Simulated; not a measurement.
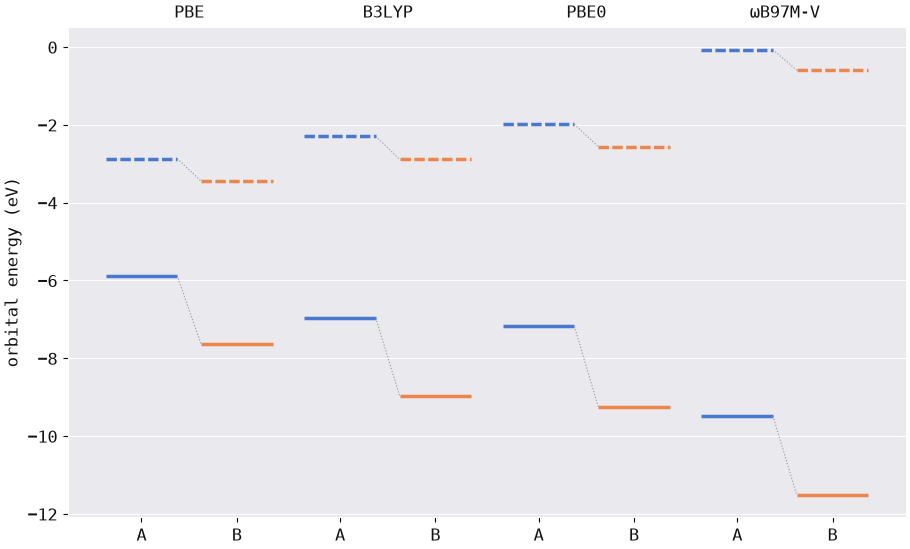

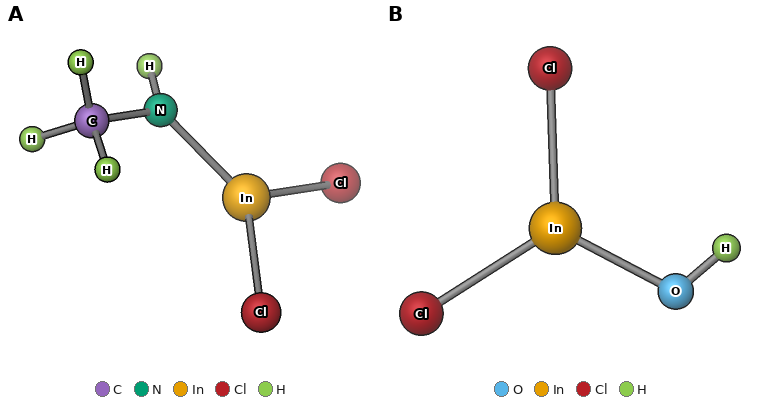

One change: A, CH₄Cl₂InN (SMILES C[NH][In]([Cl])[Cl]), becomes B, InHOCl₂ (SMILES [OH][In]([Cl])[Cl]). CH₄N (bound through N) on In is replaced by OH. HOMO (solid) and LUMO (dashed) computed in def2-TZVPP at PBE0-D4/def2-TZVP geometries, both minima by their frequencies, gas phase.

**What does the change do to HOMO and LUMO?**

PBE: the HOMO falls by 1.76 eV, the LUMO falls by 0.58 eV, and the separation goes from 3.01 to 4.19 eV. B3LYP: the HOMO falls by 2.00 eV, the LUMO falls by 0.59 eV, and the separation goes from 4.67 to 6.08 eV. PBE0: the HOMO falls by 2.06 eV, the LUMO falls by 0.57 eV, and the separation goes from 5.19 to 6.68 eV. ωB97M-V: the HOMO falls by 2.03 eV, the LUMO falls by 0.53 eV, and the separation goes from 9.42 to 10.92 eV.

**Do the functionals agree on the effect?**

They agree on the direction for both levels; the HOMO shift lies between −2.06 and −1.76 eV and the LUMO shift between −0.59 and −0.53 eV, while the separations themselves differ by up to 6.7 eV between functionals.

Note: core potentials past krypton; spin-orbit coupling is left out, and with In it can shift these values; one conformer of each flexible molecule.
